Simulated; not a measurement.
# AlFH5NOSi: molecular dynamics

Purpose: to follow the molecule's vibrations and see whether its bonds hold. The start is relaxed first. Runs: 166 steps of 0.5 fs under a Langevin thermostat at 2000 K; 166 steps of 0.5 fs at constant energy, with velocities drawn for 400 K; 166 steps of 0.5 fs under a Langevin thermostat at 2000 K.

All numbers below are computed with an electronic-structure code (RKS PBE0-D4/6-31G).

### Step 1. The starting structure

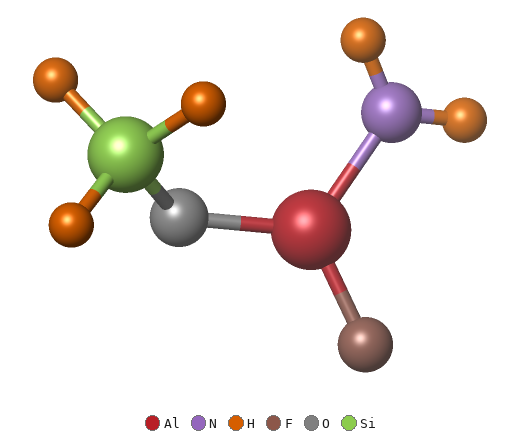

The starting structure, seen from a chosen angle (aluminium red, nitrogen purple, hydrogen orange, fluorine brown, oxygen grey, silicon green).

Coordinates:

```xyz
10

Al    0.0000    0.0000    0.0000
N     0.0000    0.0000    1.9200
H    -0.8770   -0.2713    2.4500
H     0.8770    0.2713    2.4500
F     1.4635    0.0000   -0.8450
O    -1.5415    0.0000   -0.8900
Si   -2.6907   -1.2238   -0.8267
H    -2.2881   -2.2198    0.1620
H    -3.9833   -0.6595   -0.4496
H    -2.8007   -1.8572   -2.1376
```

### Step 2. Relaxing the start

File input.yaml:

```yaml
crystal:
  periodic: [false, false, false]
  atoms:
    - { symbol: Al, position_ang: [0.0, 0.0, 0.0] }
    - { symbol: "N", position_ang: [0.0, 0.0, 1.92] }
    - { symbol: H, position_ang: [-0.877, -0.2713, 2.45] }
    - { symbol: H, position_ang: [0.877, 0.2713, 2.45] }
    - { symbol: F, position_ang: [1.4635, 0.0, -0.845] }
    - { symbol: O, position_ang: [-1.5415, 0.0, -0.89] }
    - { symbol: Si, position_ang: [-2.6907, -1.2238, -0.8267] }
    - { symbol: H, position_ang: [-2.2881, -2.2198, 0.162] }
    - { symbol: H, position_ang: [-3.9833, -0.6595, -0.4496] }
    - { symbol: H, position_ang: [-2.8007, -1.8572, -2.1376] }
basis:
  gaussian: { orbitals: "6-31G" }
hamiltonian:
  xc: pbe0
  dispersion: d4
relax:
  f_tol: 0.02
  max_steps: 40
```

Run with:

```bash
$ dft run input.yaml --threads 1 --pin off --max-ram 2048MiB --backend cpu --events-out ev --progress --plain --runs-dir out
```

What it wrote (excerpt; [...] marks lines left out):

```text
Warning: RAYON_NUM_THREADS=1 ignored (pool sized by the plan → 1); use --threads N
[...]
Functional definition: PBE0
[...]
793 factors; integrals over basis functions are off by at most 1.7e-4 eV
[...]
mean field -20797.08788228 eV, -764.2788829015 hartree, gradient 3.2e-5 eV, S^2 0.000000; 0 other end points of the search recorded, 0 dependent functions left out
[...]
reference -20797.08792030 eV, -764.2788842985 hartree; 28, 28 occupied and 35, 35 virtual orbitals, 793 factors
relax step   1: F+E_penalty+E_count = -20797.25038583 eV  Δ(F+E_penalty+E_count) = +0.000e0 eV  max|allowed force component| = 2.251e0 eV/Å  Δτ_max = 0.0000 Å  (24 SCF iters, accepted)
[...]
relax step   3: F+E_penalty+E_count = -20797.87462909 eV  Δ(F+E_penalty+E_count) = -1.216e-1 eV  max|allowed force component| = 1.417e0 eV/Å  Δτ_max = 0.1940 Å  (28 SCF iters, accepted)
[...]
relax step   5: F+E_penalty+E_count = -20798.06584032 eV  Δ(F+E_penalty+E_count) = -7.149e-2 eV  max|allowed force component| = 2.623e-1 eV/Å  Δτ_max = 0.2000 Å  (28 SCF iters, accepted)
[...]
relax step   7: F+E_penalty+E_count = -20798.12068522 eV  Δ(F+E_penalty+E_count) = -2.530e-2 eV  max|allowed force component| = 2.155e-1 eV/Å  Δτ_max = 0.2000 Å  (27 SCF iters, accepted)
[...]
relax step   9: F+E_penalty+E_count = -20798.13094196 eV  Δ(F+E_penalty+E_count) = -3.542e-3 eV  max|allowed force component| = 4.346e-2 eV/Å  Δτ_max = 0.0305 Å  (29 SCF iters, accepted)
[...]
relax step  11: F+E_penalty+E_count = -20798.13127873 eV  Δ(F+E_penalty+E_count) = -2.542e-4 eV  max|allowed force component| = 1.666e-2 eV/Å  Δτ_max = 0.0232 Å  (30 SCF iters, accepted)
793 factors; integrals over basis functions are off by at most 1.7e-4 eV
[...]
mean field -20797.97150943 eV, -764.3113556000 hartree, gradient 1.5e-5 eV, S^2 0.000000; 1 other end points of the search recorded, 0 dependent functions left out
[...]
reference -20797.97154772 eV, -764.3113570072 hartree; 28, 28 occupied and 35, 35 virtual orbitals, 793 factors
Total energy: -20798.13131702 eV, -764.3172284207 hartree
Atom 0 at    -0.018169    -0.071506     0.276594 Å, force     0.003675    -0.007970    -0.000595 eV/Å
Atom 1 at     0.327994     0.187386     1.996582 Å, force    -0.003002     0.004100     0.013303 eV/Å
Atom 2 at    -0.312116    -0.052198     2.738751 Å, force     0.016660     0.004887    -0.009236 eV/Å
Atom 3 at     1.184296     0.590955     2.345582 Å, force    -0.015449    -0.007550    -0.007939 eV/Å
Atom 4 at     1.175338     0.392537    -0.848962 Å, force    -0.000869     0.002099     0.004537 eV/Å
Atom 5 at    -1.462773    -0.753211    -0.273951 Å, force    -0.004994     0.003378     0.003035 eV/Å
Atom 6 at    -2.863140    -1.413014    -0.948827 Å, force     0.015267     0.003733    -0.004873 eV/Å
Atom 7 at    -3.224355    -2.684286    -0.227786 Å, force    -0.002365     0.007185    -0.005001 eV/Å
Atom 8 at    -4.000188    -0.435433    -0.819036 Å, force    -0.002684    -0.006267     0.000833 eV/Å
Atom 9 at    -2.647687    -1.721531    -2.405845 Å, force    -0.006238    -0.003594     0.005935 eV/Å
Dipole moment:    -0.292302    -0.099147     0.453291 e Å
```

It took 51 s on 1 thread of Arm Neoverse V1, shared host; peak memory 0.19 GiB.

The steps of the relaxation:

```csv
step,energy from step 1 (eV),largest force component (eV/Å)
1,0.0000,2.2508
2,-0.5026,1.3299
3,-0.6242,1.4171
4,-0.7440,0.4401
5,-0.8155,0.2623
6,-0.8450,0.2765
7,-0.8703,0.2155
8,-0.8770,0.1270
9,-0.8806,0.0435
10,-0.8806,0.0117
11,-0.8809,0.0167
```

Step 1 is the start.

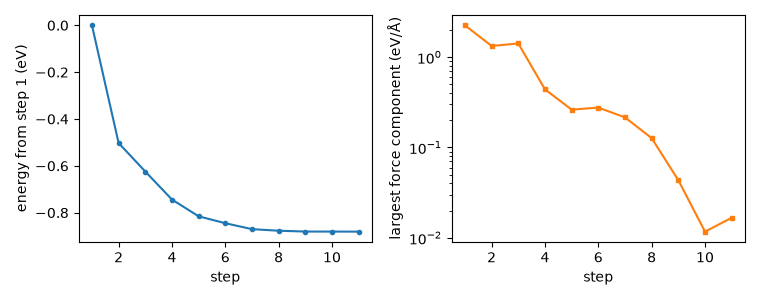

How energy and force went from step to step.

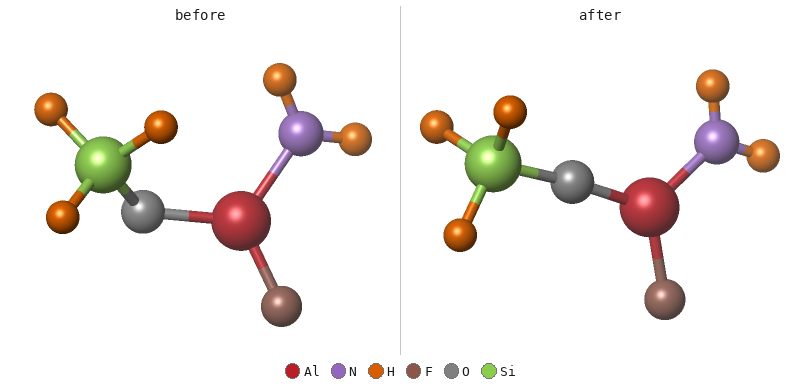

Before and after, at one scale.

After: Bond lengths: Al1–N2 1.773 Å, N2–H3 1.009 Å, N2–H4 1.009 Å, Al1–F5 1.705 Å, Al1–O6 1.690 Å, O6–Si7 1.689 Å, Si7–H8 1.505 Å, Si7–H9 1.505 Å, Si7–H10 1.505 Å. Angles: Al1–N2–H3 123.7°, Al1–N2–H4 124.0°, H3–N2–H4 112.3°, N2–Al1–F5 117.6°, N2–Al1–O6 122.8°, F5–Al1–O6 119.6°, Al1–O6–Si7 175.5°, O6–Si7–H8 109.7°, O6–Si7–H9 109.8°, O6–Si7–H10 110.4°, H8–Si7–H9 109.0°, H8–Si7–H10 109.0°, H9–Si7–H10 109.0°.

### Step 3. Run 1

166 steps of 0.5 fs under a Langevin thermostat at 2000 K, from the relaxed start.

File input.yaml:

```yaml
crystal:
  periodic: [false, false, false]
  atoms:
    - { symbol: Al, position_ang: [-0.018169, -0.071506, 0.276594] }
    - { symbol: "N", position_ang: [0.327994, 0.187386, 1.996582] }
    - { symbol: H, position_ang: [-0.312116, -0.052198, 2.738751] }
    - { symbol: H, position_ang: [1.184296, 0.590955, 2.345582] }
    - { symbol: F, position_ang: [1.175338, 0.392537, -0.848962] }
    - { symbol: O, position_ang: [-1.462773, -0.753211, -0.273951] }
    - { symbol: Si, position_ang: [-2.86314, -1.413014, -0.948827] }
    - { symbol: H, position_ang: [-3.224355, -2.684286, -0.227786] }
    - { symbol: H, position_ang: [-4.000188, -0.435433, -0.819036] }
    - { symbol: H, position_ang: [-2.647687, -1.721531, -2.405845] }
basis:
  gaussian: { orbitals: "6-31G" }
hamiltonian:
  xc: pbe0
  dispersion: d4
md:
  timestep: 0.5
  n_steps: 166
  ensemble: nvt_langevin
  temperature: 2000.0
  initial_velocities: maxwell_boltzmann
  seed: 917279
  friction: 0.001
```

Run with:

```bash
$ dft run input.yaml --threads 1 --pin off --max-ram 2048MiB --backend cpu --events-out ev --progress --plain --runs-dir out
```

What it wrote (excerpt; [...] marks lines left out):

```text
Warning: RAYON_NUM_THREADS=1 ignored (pool sized by the plan → 1); use --threads N
[...]
[... 1 set-up line as earlier in the session ...]
[...]
795 factors; integrals over basis functions are off by at most 1.7e-4 eV
[...]
mean field -20797.97152319 eV, -764.3113561057 hartree, gradient 1.6e-5 eV, S^2 0.000000; 0 other end points of the search recorded, 0 dependent functions left out
[...]
reference -20797.97156170 eV, -764.3113575209 hartree; 28, 28 occupied and 35, 35 virtual orbitals, 795 factors
md step     0: t =     0.00 fs  T =  1800.0 K  F+E_penalty+E_count = -20798.13129248 eV  E_kin = 2.326680 eV  (26 SCF iters)
[...]
md step    21: t =    10.50 fs  T =   907.0 K  F+E_penalty+E_count = -20796.93912714 eV  E_kin = 1.172379 eV  (31 SCF iters, 3 dispersion substeps)
[...]
md step    42: t =    21.00 fs  T =  1187.2 K  F+E_penalty+E_count = -20797.27249589 eV  E_kin = 1.534583 eV  (31 SCF iters, 3 dispersion substeps)
[...]
md step    63: t =    31.50 fs  T =  1183.5 K  F+E_penalty+E_count = -20797.10851902 eV  E_kin = 1.529855 eV  (30 SCF iters, 3 dispersion substeps)
[...]
md step    82: t =    41.00 fs  T =  1460.6 K  F+E_penalty+E_count = -20797.45617962 eV  E_kin = 1.887978 eV  (30 SCF iters, 3 dispersion substeps)
md step    83: t =    41.50 fs  T =  1436.9 K  F+E_penalty+E_count = -20797.41124246 eV  E_kin = 1.857386 eV  (31 SCF iters, 3 dispersion substeps)
```

### Step 4. The log goes on: dynamics from the start

Output, continued (excerpt; [...] marks lines left out):

```text
md step    84: t =    42.00 fs  T =  1326.8 K  F+E_penalty+E_count = -20797.29484365 eV  E_kin = 1.715019 eV  (31 SCF iters, 3 dispersion substeps)
[...]
md step   104: t =    52.00 fs  T =  1277.1 K  F+E_penalty+E_count = -20797.17737111 eV  E_kin = 1.650804 eV  (30 SCF iters, 3 dispersion substeps)
[...]
md step   124: t =    62.00 fs  T =  1133.3 K  F+E_penalty+E_count = -20796.94622574 eV  E_kin = 1.464903 eV  (31 SCF iters, 3 dispersion substeps)
[...]
md step   144: t =    72.00 fs  T =  1037.8 K  F+E_penalty+E_count = -20796.85618342 eV  E_kin = 1.341435 eV  (27 SCF iters, 3 dispersion substeps)
[...]
md step   164: t =    82.00 fs  T =   818.4 K  F+E_penalty+E_count = -20796.75732013 eV  E_kin = 1.057885 eV  (31 SCF iters, 3 dispersion substeps)
[...]
Atom 0 at    -0.045898     0.021718     0.218162 Å, force    -0.915154    -0.412934    -1.227568 eV/Å
Atom 1 at     0.004042     0.213970     1.944543 Å, force     3.964234     1.909114     4.547837 eV/Å
Atom 2 at    -0.652476     0.490996     2.717621 Å, force     0.683950    -0.822890    -1.598400 eV/Å
Atom 3 at     1.084450     0.416766     2.424103 Å, force    -4.079251    -0.789580    -1.945052 eV/Å
Atom 4 at     1.180757     0.730913    -0.763752 Å, force    -0.366543    -0.405542     0.270513 eV/Å
Atom 5 at    -1.380049    -0.847683    -0.433601 Å, force     1.189774     1.610321     0.676290 eV/Å
Atom 6 at    -2.778960    -1.460393    -1.095821 Å, force     1.089494     0.335724    -2.288101 eV/Å
Atom 7 at    -3.534393    -2.014728    -0.046782 Å, force    -1.009793    -1.298652     1.310972 eV/Å
Atom 8 at    -3.750743    -0.647022    -1.879997 Å, force    -0.175593     0.856091     0.176356 eV/Å
Atom 9 at    -2.149905    -2.146396    -2.270823 Å, force    -0.381118    -0.981653     0.077152 eV/Å
Dipole moment:    -0.257514    -0.019155     0.515940 e Å
```

Run time: 10 min. Hardware: 1 thread of Arm Neoverse V1, shared host; peak memory 0.14 GiB.

### Step 5. What the atoms did

The trajectory, every 12 steps (energies from step 0):

```csv
time (fs),T (K),potential energy change (meV/atom)
0.0,1800,0.0
6.0,860,130.5
12.0,609,160.2
18.0,1135,93.1
24.0,856,142.4
30.0,1305,85.4
36.0,876,146.7
42.0,1327,83.6
48.0,1475,63.5
54.0,805,153.7
60.0,1541,66.6
66.0,944,137.7
72.0,1038,127.5
78.0,702,161.0
83.0,880,136.8
```

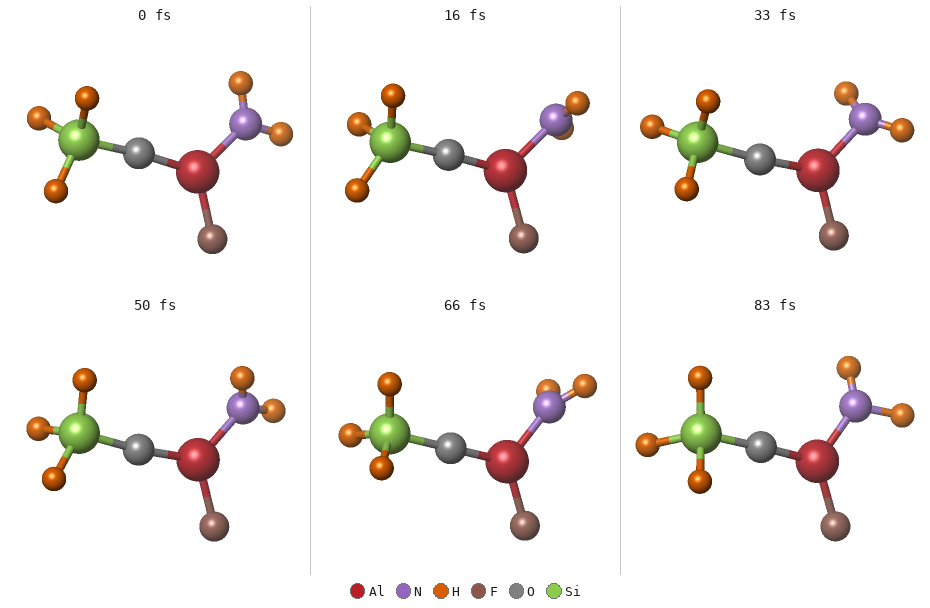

Six frames of the run, seen from a chosen angle. Sticks join atoms within a bonding distance in each frame.

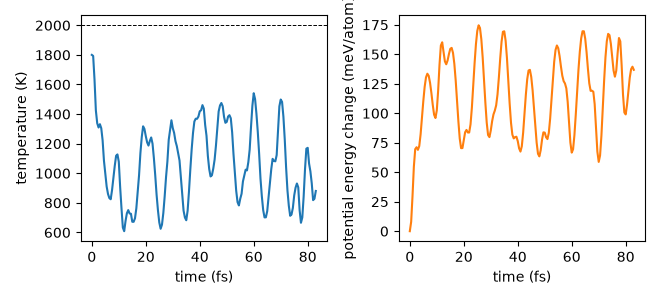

Time series of the run, each on its own scale. The dashed line is the set temperature.

### Step 6. Snapshots as a file

Extended XYZ, with forces in eV/Å:

```xyz
10
time_fs=10.5 T=907 dE=1.1922
Al   -0.088   -0.037    0.272    2.498    0.938    0.930
N     0.314    0.193    2.055   -2.013   -3.378   -3.485
H     0.224   -0.628    2.631    0.158    0.684    0.698
H     0.685    1.022    2.322    1.570    2.593    1.865
F     1.197    0.406   -0.843   -1.044   -0.177    0.599
O    -1.454   -0.754   -0.298   -0.006   -1.139   -0.659
Si   -2.801   -1.464   -0.989   -2.854    1.888    1.580
H    -3.423   -2.578   -0.011    0.830    0.607   -1.302
H    -3.787   -0.217   -0.824    0.227   -1.059    0.099
H    -2.936   -1.430   -2.472    0.634   -0.958   -0.326
10
time_fs=21.0 T=1187 dE=0.8588
Al   -0.069   -0.002    0.272    0.167   -0.761    0.601
N     0.256    0.185    2.033    0.899   -5.162   -0.746
H     0.806   -0.444    2.681   -1.299    0.167   -1.578
H     0.402    1.008    2.427    0.290    5.345    1.981
F     1.178    0.436   -0.804   -0.129    0.163   -0.195
O    -1.425   -0.790   -0.362    0.747    0.214   -0.015
Si   -2.822   -1.436   -1.016   -0.141   -0.734   -1.005
H    -3.265   -2.677   -0.330   -0.045   -0.188    0.458
H    -3.811   -0.359   -0.825   -0.584    0.238   -0.234
H    -2.710   -1.972   -2.487    0.096    0.716    0.732
10
time_fs=31.0 T=1217 dE=0.9901
Al   -0.036    0.002    0.280   -1.515   -1.195    0.242
N     0.242    0.188    2.039    3.456   -3.463   -3.115
H     1.174   -0.217    2.327   -1.901    1.316    0.493
H    -0.245    0.853    2.493   -1.408    2.433    2.991
F     1.152    0.477   -0.780    1.002    0.407   -0.880
O    -1.367   -0.812   -0.434   -0.585    0.819    0.149
Si   -2.858   -1.408   -1.052    1.707   -1.259    0.226
H    -3.163   -2.671   -0.333   -0.471   -0.046    0.806
H    -4.028   -0.505   -1.084   -0.101    0.444   -0.081
H    -2.479   -2.143   -2.291   -0.183    0.544   -0.830
10
time_fs=41.5 T=1437 dE=0.7200
Al   -0.039   -0.013    0.289    0.286    0.043   -0.735
N     0.240    0.246    2.016    0.223   -0.881    2.435
H     1.119    0.161    2.564   -0.490    0.475   -1.312
H    -0.472    0.116    2.753    0.026    0.245   -0.986
F     1.169    0.549   -0.789   -0.072   -0.070    0.204
O    -1.349   -0.788   -0.478   -1.068    0.183    0.143
Si   -2.837   -1.427   -1.079   -0.359    0.171    1.063
H    -3.372   -2.415    0.146    0.562    0.802   -1.722
H    -4.051   -0.465   -1.416    0.909   -0.269    0.661
H    -2.516   -1.839   -2.492   -0.018   -0.701    0.247
10
time_fs=52.0 T=1277 dE=0.9539
Al   -0.035   -0.021    0.261    0.181    0.861   -0.571
N     0.189    0.254    2.047   -1.209   -2.316   -2.381
H     0.712    1.060    2.378   -0.342   -1.147    1.038
H    -0.188   -0.667    2.435    1.234    2.744    1.163
F     1.178    0.621   -0.789   -0.379   -0.205    0.259
O    -1.389   -0.759   -0.477    0.928   -0.336    0.394
Si   -2.806   -1.446   -1.089    0.119    1.531   -1.118
H    -3.436   -2.199   -0.037   -0.415   -1.148    0.694
H    -3.690   -0.257   -1.269   -0.364    0.146   -0.181
H    -2.728   -2.066   -2.493    0.248   -0.130    0.703
10
time_fs=62.0 T=1133 dE=1.1851
Al   -0.035   -0.009    0.213   -0.158   -0.391    1.105
N     0.119    0.213    1.990    1.289   -2.164    3.927
H     0.093    1.120    2.412   -0.080    1.017   -0.217
H     0.407   -0.403    2.936   -1.187    1.458   -4.188
F     1.173    0.664   -0.768   -0.028    0.047   -0.310
O    -1.388   -0.770   -0.450    0.625   -0.444   -0.335
Si   -2.791   -1.442   -1.104   -0.272   -0.506    1.179
H    -3.518   -2.420   -0.179    0.146    0.516    0.292
H    -3.556   -0.190   -1.243   -0.722    0.094   -0.635
H    -2.648   -2.450   -2.187    0.388    0.373   -0.818
10
time_fs=72.5 T=883 dE=1.4749
Al   -0.039    0.013    0.213    0.179   -0.586    0.461
N     0.055    0.199    2.000    3.867   -1.490    0.417
H    -0.570    0.964    2.218    0.541    0.054    1.813
H     1.053   -0.110    2.558   -4.493    2.003   -1.706
F     1.168    0.700   -0.753    0.182    0.013   -0.427
O    -1.351   -0.809   -0.434   -1.161    0.133   -0.552
Si   -2.797   -1.448   -1.100    0.098   -0.782   -0.079
H    -3.572   -2.385   -0.013    0.720    1.060   -1.096
H    -3.763   -0.364   -1.732    0.691   -0.670    0.659
H    -2.236   -2.315   -2.263   -0.624    0.264    0.510
10
time_fs=83.0 T=880 dE=1.3683
Al   -0.046    0.022    0.218   -0.915   -0.413   -1.228
N     0.004    0.214    1.944    3.964    1.909    4.548
H    -0.652    0.491    2.718    0.684   -0.823   -1.598
H     1.084    0.417    2.424   -4.079   -0.790   -1.945
F     1.181    0.731   -0.764   -0.366   -0.406    0.271
O    -1.380   -0.848   -0.434    1.190    1.610    0.676
Si   -2.779   -1.460   -1.096    1.089    0.336   -2.288
H    -3.534   -2.015   -0.047   -1.010   -1.299    1.311
H    -3.751   -0.647   -1.880   -0.176    0.856    0.176
H    -2.150   -2.146   -2.271   -0.381   -0.982    0.077
```

On run 1: Against a set 2000 K the second half averages 1081 K with a spread of 247 K; 118 meV/atom has gone into potential energy, and a thermostat that acts over some 1000 fs has not made it up in 83 fs. No bond forms or breaks.

### Step 7. Run 2

166 steps of 0.5 fs at constant energy, with velocities drawn for 400 K, starting from the last frame of an earlier run, with new velocities.

File input.yaml:

```yaml
crystal:
  periodic: [false, false, false]
  atoms:
    - { symbol: Al, position_ang: [-0.045898, 0.021718, 0.218162] }
    - { symbol: "N", position_ang: [0.004042, 0.21397, 1.944543] }
    - { symbol: H, position_ang: [-0.652476, 0.490996, 2.717621] }
    - { symbol: H, position_ang: [1.08445, 0.416766, 2.424103] }
    - { symbol: F, position_ang: [1.180757, 0.730913, -0.763752] }
    - { symbol: O, position_ang: [-1.380049, -0.847683, -0.433601] }
    - { symbol: Si, position_ang: [-2.77896, -1.460393, -1.095821] }
    - { symbol: H, position_ang: [-3.534393, -2.014728, -0.046782] }
    - { symbol: H, position_ang: [-3.750743, -0.647022, -1.879997] }
    - { symbol: H, position_ang: [-2.149905, -2.146396, -2.270823] }
basis:
  gaussian: { orbitals: "6-31G" }
hamiltonian:
  xc: pbe0
  dispersion: d4
md:
  timestep: 0.5
  n_steps: 166
  ensemble: nve
  temperature: 400.0
  initial_velocities: maxwell_boltzmann
  seed: 12338
```

Run with:

```bash
$ dft run input.yaml --threads 1 --pin off --max-ram 2048MiB --backend cpu --events-out ev --progress --plain --runs-dir out
```

What it wrote (excerpt; [...] marks lines left out):

```text
Warning: RAYON_NUM_THREADS=1 ignored (pool sized by the plan → 1); use --threads N
[...]
[... 1 set-up line as earlier in the session ...]
[...]
796 factors; integrals over basis functions are off by at most 1.8e-4 eV
[...]
mean field -20796.60255939 eV, -764.2610476139 hartree, gradient 2.9e-5 eV, S^2 0.000000; 0 other end points of the search recorded, 0 dependent functions left out
[...]
reference -20796.60259796 eV, -764.2610490316 hartree; 28, 28 occupied and 35, 35 virtual orbitals, 796 factors
md step     0: t =     0.00 fs  T =   400.0 K  F+E_penalty+E_count = -20796.76298959 eV  E_kin = 0.413632 eV  conserved = -20796.34935759 eV  (26 SCF iters)
[...]
md step    20: t =    10.00 fs  T =   789.0 K  F+E_penalty+E_count = -20797.16550468 eV  E_kin = 0.815893 eV  conserved = -20796.34961155 eV  (31 SCF iters, 3 dispersion substeps)
[...]
md step    40: t =    20.00 fs  T =   580.6 K  F+E_penalty+E_count = -20796.95075485 eV  E_kin = 0.600433 eV  conserved = -20796.35032165 eV  (31 SCF iters, 3 dispersion substeps)
[...]
md step    60: t =    30.00 fs  T =  1082.6 K  F+E_penalty+E_count = -20797.47362428 eV  E_kin = 1.119478 eV  conserved = -20796.35414644 eV  (31 SCF iters, 3 dispersion substeps)
[...]
md step    80: t =    40.00 fs  T =   963.2 K  F+E_penalty+E_count = -20797.35316375 eV  E_kin = 0.996003 eV  conserved = -20796.35716116 eV  (32 SCF iters, 3 dispersion substeps)
md step    81: t =    40.50 fs  T =  1066.9 K  F+E_penalty+E_count = -20797.46462605 eV  E_kin = 1.103246 eV  conserved = -20796.36137995 eV  (30 SCF iters, 3 dispersion substeps)
```

(Part 1 of 2 ends here.)
